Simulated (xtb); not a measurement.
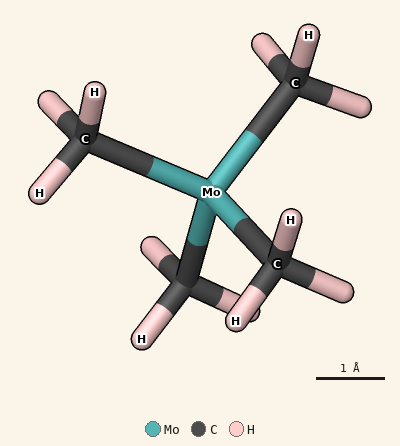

**Figure 1.** The structure (stick view, seen at a tilt). Sticks mark near contacts. Bond lengths as drawn: C–H 1.10 Å and C–Mo 2.13 to 2.14 Å.

## Single-point calculation, with input and output: C₄H₁₂Mo

- system: C₄H₁₂Mo, multiplicity 3, SMILES [CH3][Mo]([CH3])([CH3])[CH3]
- method: GFN1-xTB (xtb 6.7.1 later snapshot)

The geometry comes from this level: GFN2-xTB.

## Input file (struc.xyz)
```
17
MoMe4
Mo    -0.003130    -0.003890     0.002470
C      0.001200    -0.016460     2.136750
H     -1.019740    -0.024320     2.550400
H      0.509110     0.870160     2.548810
H      0.519400    -0.901040     2.539610
C      2.010280     0.010050    -0.708240
H      2.056550     0.017760    -1.808810
H      2.570470    -0.875200    -0.367480
H      2.561620     0.896290    -0.355440
C     -1.004980     1.744750    -0.701860
H     -1.022920     1.789070    -1.802720
H     -0.514090     2.666140    -0.350510
H     -2.051620     1.786790    -0.360750
C     -1.008410    -1.740320    -0.725560
H     -2.055310    -1.781490    -0.383690
H     -0.521370    -2.668030    -0.386100
H     -1.027060    -1.770270    -1.826850
```

## File detailed.inp
```
$chrg 0
$spin 2
$scc
   guess=sad
$end
```

Hardware: 1 thread of Arm Neoverse V1, 24 GiB of memory available, shared host.

Command:
```bash
xtb struc.xyz --gfn 1 -I detailed.inp > run.log
```

## What the program printed
```
* xtb version 6.7.1
   ID    Z sym.   atoms
    1   42 Mo     1
    2    6 C      2, 6, 10, 14
    3    1 H      3-5, 7-9, 11-13, 15-17

           -------------------------------------------------
          |                Calculation Setup                |
           -------------------------------------------------

          program call               : xtb struc.xyz --gfn 1 -I detailed.inp
          coordinate file            : struc.xyz
          omp threads                :                     1

           -------------------------------------------------
          |                 G F N 1 - x T B                 |
           -------------------------------------------------

      * Hamiltonian:
        H0-scaling (s, p, d)           1.850000    2.250000    2.000000
        zeta-weighting                 0.000000
      * Dispersion:
        s8                             2.400000
        a1                             0.630000
        a2                             5.000000
        s9                             0.000000
      * Repulsion:
        kExp                           1.500000
        rExp                           1.000000
      * Coulomb:
        alpha                          2.000000
        third order                    atomic
        anisotropic                    false
      * Halogen bond correction:
        rad-scale                      1.300000
        damping                        0.440000

          ...................................................
          :                      SETUP                      :
          :.................................................:
          :  # basis functions                  50          :
          :  # atomic orbitals                  49          :
          :  # shells                           35          :
          :  # electrons                        34          :
          :  # halogen bonds                     0          :
          :  max. iterations                   250          :
          :  Hamiltonian                  GFN1-xTB          :
          :  restarted?                      false          :
          :  GBSA solvation                  false          :
          :  PC potential                    false          :
          :  electronic temp.          300.0000000     K    :
          :  accuracy                    1.0000000          :
          :  -> integral cutoff          0.2500000E+02      :
          :  -> integral neglect         0.1000000E-07      :
          :  -> SCF convergence          0.1000000E-05 Eh   :
          :  -> wf. convergence          0.2000000E-04 e    :
          :  Broyden damping             0.4000000          :
          :  net charge                          0          :
          :  unpaired electrons                  2          :
          ...................................................

 iter      E             dE          RMSdq      gap      omega  full diag
   1    -16.9631111 -0.169631E+02  0.928E+00    1.68       0.0  T
   2    -17.0696260 -0.106515E+00  0.493E+00    2.14       1.0  T
   3    -17.0714720 -0.184598E-02  0.223E+00    2.00       1.0  T
   4    -17.0740844 -0.261240E-02  0.414E-02    2.06       1.0  T
   5    -17.0741010 -0.166436E-04  0.227E-02    2.05       1.1  T
   6    -17.0741017 -0.646163E-06  0.128E-03    2.05      19.0  T
   7    -17.0741017 -0.186759E-08  0.600E-04    2.05      40.4  T
   8    -17.0741017 -0.180037E-08  0.991E-06    2.05    2447.2  T
   9    -17.0741017 -0.415668E-12  0.124E-06    2.05   19553.0  T

   *** convergence criteria satisfied after 9 iterations ***

         #    Occupation            Energy/Eh            Energy/eV
      -------------------------------------------------------------
         1        2.0000           -0.6275894             -17.0776
       ...           ...                  ...                  ...
        12        2.0000           -0.5081005             -13.8261
        13        2.0000           -0.4769423             -12.9783
        14        2.0000           -0.4260335             -11.5930
        15        2.0000           -0.4259617             -11.5910
        16        2.0000           -0.4259221             -11.5899
        17        1.0000           -0.3433202              -9.3422
        18        1.0000           -0.3432804              -9.3411 (HOMO)
        19                         -0.2678840              -7.2895 (LUMO)
        20                         -0.2678024              -7.2873
        21                         -0.2674242              -7.2770
        22                         -0.1489233              -4.0524
        23                         -0.1232421              -3.3536
       ...                                ...                  ...
        49                          0.7531735              20.4949
      -------------------------------------------------------------
                  HL-Gap            0.0753964 Eh            2.0516 eV
             Fermi-level           -0.3451017 Eh           -9.3907 eV

 transition dipole moment (au) for excitation:          17          18
     X       Y       Z
  -0.0001   0.0003  -0.0000  total (au/Debye):    0.000   0.001
 dE (eV)             :    0.001
 oscillator strength :  0.36225E-11

 SCC (total)                   0 d,  0 h,  0 min,  0.017 sec
 SCC setup                      ...        0 min,  0.000 sec (  0.667%)
 Dispersion                     ...        0 min,  0.000 sec (  0.395%)
 classical contributions        ...        0 min,  0.000 sec (  0.091%)
 integral evaluation            ...        0 min,  0.003 sec ( 18.194%)
 iterations                     ...        0 min,  0.004 sec ( 24.195%)
 molecular gradient             ...        0 min,  0.006 sec ( 35.883%)
 printout                       ...        0 min,  0.003 sec ( 20.382%)

         :::::::::::::::::::::::::::::::::::::::::::::::::::::
         ::                     SUMMARY                     ::
         :::::::::::::::::::::::::::::::::::::::::::::::::::::
         :: total energy             -16.874251714085 Eh    ::
         :: gradient norm              0.014710689737 Eh/a0 ::
         :: HOMO-LUMO gap              2.051640752048 eV    ::
         ::.................................................::
         :: SCC energy               -17.074101677675 Eh    ::
         :: -> electrostatic           0.026714434181 Eh    ::
         :: repulsion energy           0.206382653091 Eh    ::
         :: dispersion energy         -0.006532689501 Eh    ::
         :: halogen bond corr.         0.000000000000 Eh    ::
         :: add. restraining           0.000000000000 Eh    ::
         :: total charge              -0.000000000000 e     ::
         :::::::::::::::::::::::::::::::::::::::::::::::::::::

           -------------------------------------------------
          |                Property Printout                |
           -------------------------------------------------

    * Orbital Energies and Occupations

         #    Occupation            Energy/Eh            Energy/eV
      -------------------------------------------------------------
         1        2.0000           -0.6275894             -17.0776
       ...           ...                  ...                  ...
         6        2.0000           -0.5184962             -14.1090
         7        2.0000           -0.5184593             -14.1080
         8        2.0000           -0.5117512             -13.9255
         9        2.0000           -0.5117018             -13.9241
        10        2.0000           -0.5081272             -13.8268
        11        2.0000           -0.5081110             -13.8264
        12        2.0000           -0.5081005             -13.8261
        13        2.0000           -0.4769423             -12.9783
        14        2.0000           -0.4260335             -11.5930
        15        2.0000           -0.4259617             -11.5910
        16        2.0000           -0.4259221             -11.5899
        17        1.0000           -0.3433202              -9.3422
        18        1.0000           -0.3432804              -9.3411 (HOMO)
        19                         -0.2678840              -7.2895 (LUMO)
        20                         -0.2678024              -7.2873
        21                         -0.2674242              -7.2770
        22                         -0.1489233              -4.0524
        23                         -0.1232421              -3.3536
        24                         -0.1232072              -3.3526
        25                         -0.1230966              -3.3496
        26                         -0.0719395              -1.9576
        27                         -0.0718148              -1.9542
        28                         -0.0717206              -1.9516
        29                         -0.0555620              -1.5119
       ...                                ...                  ...
        49                          0.7531735              20.4949
      -------------------------------------------------------------
                  HL-Gap            0.0753964 Eh            2.0516 eV
             Fermi-level           -0.3451017 Eh           -9.3907 eV

  Mulliken/CM5 charges         n(s)   n(p)   n(d)
     1      0.34220  0.55091   0.790  0.808  4.060
     2     -0.25128 -0.44482   1.030  3.221  0.000
     3      0.05522  0.10232   0.945  0.000  0.000
     4      0.05519  0.10229   0.945  0.000  0.000
     5      0.05522  0.10234   0.945  0.000  0.000
     6     -0.25085 -0.44427   1.030  3.221  0.000
     7      0.05518  0.10229   0.945  0.000  0.000
     8      0.05513  0.10223   0.945  0.000  0.000
     9      0.05517  0.10227   0.945  0.000  0.000
    10     -0.25098 -0.44444   1.030  3.221  0.000
    11      0.05515  0.10222   0.945  0.000  0.000
    12      0.05517  0.10229   0.945  0.000  0.000
    13      0.05517  0.10227   0.945  0.000  0.000
    14     -0.25125 -0.44472   1.030  3.221  0.000
    15      0.05518  0.10223   0.945  0.000  0.000
    16      0.05520  0.10233   0.945  0.000  0.000
    17      0.05518  0.10226   0.945  0.000  0.000

Wiberg/Mayer (AO) data.
largest (>0.10) Wiberg bond orders for each atom

 ---------------------------------------------------------------------------
     #   Z sym  total        # sym  WBO       # sym  WBO       # sym  WBO
 ---------------------------------------------------------------------------
     1  42      5.169 --     2      1.100    14      1.100     6      1.100
                            10      1.100
     2   6      3.919 --     1      1.100     3      0.928     4      0.928
                             5      0.927
     3   1      0.996 --     2      0.928
     4   1      0.996 --     2      0.928
     5   1      0.996 --     2      0.927
     6   6      3.919 --     1      1.100     7      0.928     9      0.928
                             8      0.928
     7   1      0.996 --     6      0.928
     8   1      0.996 --     6      0.928
     9   1      0.996 --     6      0.928
    10   6      3.919 --     1      1.100    13      0.928    12      0.928
                            11      0.928
    11   1      0.996 --    10      0.928
    12   1      0.996 --    10      0.928
    13   1      0.996 --    10      0.928
    14   6      3.919 --     1      1.100    16      0.928    17      0.928
                            15      0.927
    15   1      0.996 --    14      0.927
    16   1      0.996 --    14      0.928
    17   1      0.996 --    14      0.928
 ---------------------------------------------------------------------------

Topologies differ in total number of bonds
Writing topology from bond orders to xtbtopo.mol

 dipole moment from electron density (au)
     X       Y       Z
   0.0012  -0.0023   0.0015  total (Debye):    0.008

           -------------------------------------------------
          | TOTAL ENERGY              -16.874251714085 Eh   |
          | GRADIENT NORM               0.014710689737 Eh/α |
          | HOMO-LUMO GAP               2.051640752048 eV   |
           -------------------------------------------------

------------------------------------------------------------------------
------------------------------------------------------------------------
 total:
 *  cpu-time:     0 d,  0 h,  0 min,  0.024 sec
 * ratio c/w:     0.999 speedup
 SCF:
 *  cpu-time:     0 d,  0 h,  0 min,  0.017 sec
 * ratio c/w:     0.999 speedup
```

## Standard error
```
normal termination of xtb
```

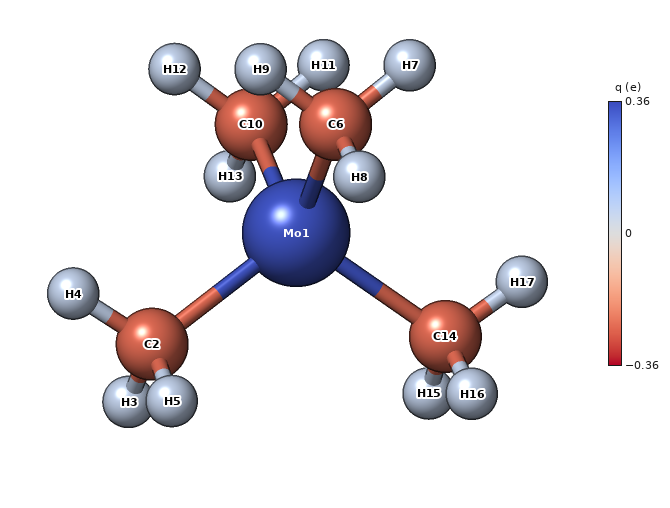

**Figure 2.** Mulliken charges, as the colour of each atom (ball-and-stick view, seen at a tilt; atoms are numbered from 1 in the order of the input). By element: Mo +0.34, C −0.25 and H +0.06 e.

## Key numbers

| quantity | value |
| --- | --- |
| outcome | converged |
| electrons treated | 34 |
| total energy | −16.874252 hartree |
| dispersion energy | −0.006533 hartree |
| basis functions | 50 |
| dipole moment | 0.01 D |
| peak memory | 0.074 GiB |

## Remarks

Settings chosen away from the usual ones: method = gfn1-xtb; task = energy; x = {"guess": "sad"}. The record of the run, not the program, notes: no spin polarisation: high-spin states lie too high.
